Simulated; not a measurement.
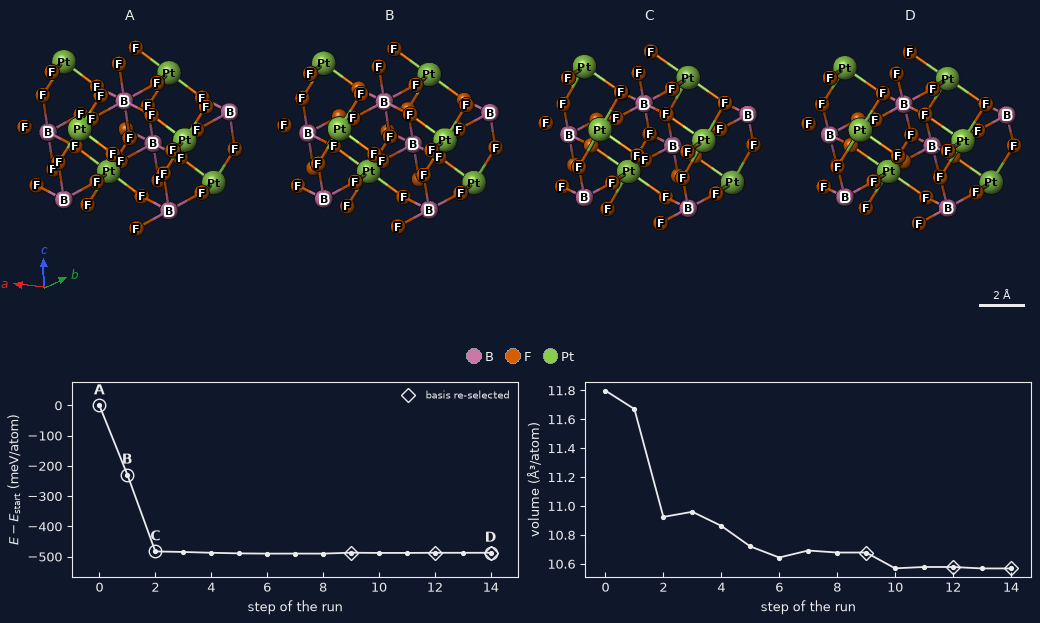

Frames of a relaxation of crystalline BPtF6 (a generated structure, set up in R-3), marked on the history of the run. Style: ball-and-stick. Shown: the atoms within 5.0 Å of the atom that moves most (axes of the conventional cell (3 times the calculation's cell)), from a free direction. Lengths and directions refer to the drawn axes.

Theory: DFT, PAW plane waves, PBE. Set-up: plane-wave cutoff 420 eV; k-point mesh 5 × 5 × 5; occupations fermi dirac; smearing width 0.0476 eV; no spin polarisation; cell and atoms relaxed; at most 40 steps.

Question: Describe the path.

Answer: Over 11 accepted moves (14 points after the start) the energy falls by 487 meV per atom. Largest force component: 2.8 eV/Å at the start, under 0.0001 eV/Å at the end. The pressure goes from 9.46 to −0.01 GPa. At 3 points the geometry stayed and the basis and grid were re-selected for the new cell (energy shift of 3.0 meV per atom at most each time). The largest moves relative to the cell, 0.28 Å, are those of F atoms. B and Pt stay in place. Cell: a = b 4.903 → 4.788 Å (−2.3 %), c 13.604 → 12.774 Å (−6.1 %). Volume −10.4 %. Near-neighbour distances that change, for instance: B–F 1.947 → 1.632 Å, F–Pt 1.889 → 2.095 Å. Bond angles that change, for instance: F–Pt–F 92.0° → 89.6°, F–Pt–F 88.0° → 90.4°. The space group stays R-3 (No. 148). The run took 50 s on 1 thread of Intel(R) Xeon(R) Platinum 8559C (Emerald Rapids), with other jobs on the host, peak memory 0.54 GiB. Energy changes below include the shifts from bases selected anew. From step 0 to 1: F atoms move most (0.10 Å), volume −1.1 %, energy −229 meV per atom. From step 1 to 2: F atoms move most (0.19 Å), volume −6.4 %, energy −254 meV per atom. From step 2 to 14: F atoms move most (0.09 Å), volume −3.3 %, energy −4.4 meV per atom.

| step | E − E(0), meV/atom | largest force component, eV/Å | pressure, GPa | volume, Å³/atom | note |
| --- | --- | --- | --- | --- | --- |
| 0 | 0.00 | 2.7989 | 9.46 | 11.799 |  |
| 1 | -228.92 | 2.2900 | -1.15 | 11.672 |  |
| 2 | -482.54 | 0.3167 | 1.78 | 10.925 |  |
| 3 | -484.31 | 0.2692 | -0.33 | 10.961 |  |
| 4 | -486.92 | 0.1306 | 0.48 | 10.863 |  |
| 5 | -488.95 | 0.0752 | 0.92 | 10.721 |  |
| 6 | -489.77 | 0.0331 | 0.71 | 10.645 |  |
| 7 | -489.64 | 0.0079 | -0.12 | 10.693 |  |
| 8 | -489.72 | 0.0015 | 0.02 | 10.679 |  |
| 9 | -486.71 | 0.0028 | -0.65 | 10.679 | same geometry, new basis |
| 10 | -487.49 | 0.0086 | 0.03 | 10.570 |  |
| 11 | -487.45 | 0.0002 | 0.00 | 10.579 |  |
| 12 | -486.99 | 0.0001 | -0.07 | 10.579 | same geometry, new basis |
| 13 | -487.04 | 0.0001 | -0.01 | 10.569 |  |
| 14 | -486.97 | 0.0001 | -0.01 | 10.569 | same geometry, new basis |

Limits of the set-up: an odd number of electrons was run without spin polarisation, which fails if the electron would localise.
